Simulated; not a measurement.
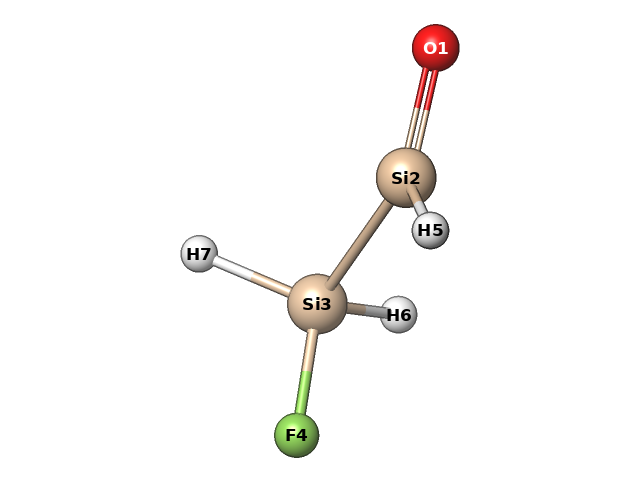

Atoms carry their numbers in the input. The computed structure is the end point of a PBE0-D4/def2-TZVP optimisation. No frequency run is at hand to confirm it as a minimum.

List the bonds and their lengths.

```json
{"bond": "O1–Si2", "length (Å)": "1.522", "order": "double"}
{"bond": "Si2–Si3", "length (Å)": "2.359", "order": "single"}
{"bond": "Si2–H5", "length (Å)": "1.495", "order": "single"}
{"bond": "Si3–F4", "length (Å)": "1.603", "order": "single"}
{"bond": "Si3–H6", "length (Å)": "1.483", "order": "single"}
{"bond": "Si3–H7", "length (Å)": "1.483", "order": "single"}
```

Timing: the PBE0-D4/def2-TZVP relaxation behind this (7 atoms in its input) took 20 s (wall time) on 2 threads of Arm Neoverse V1. The host was shared, so the time is rough. The program was a development build.
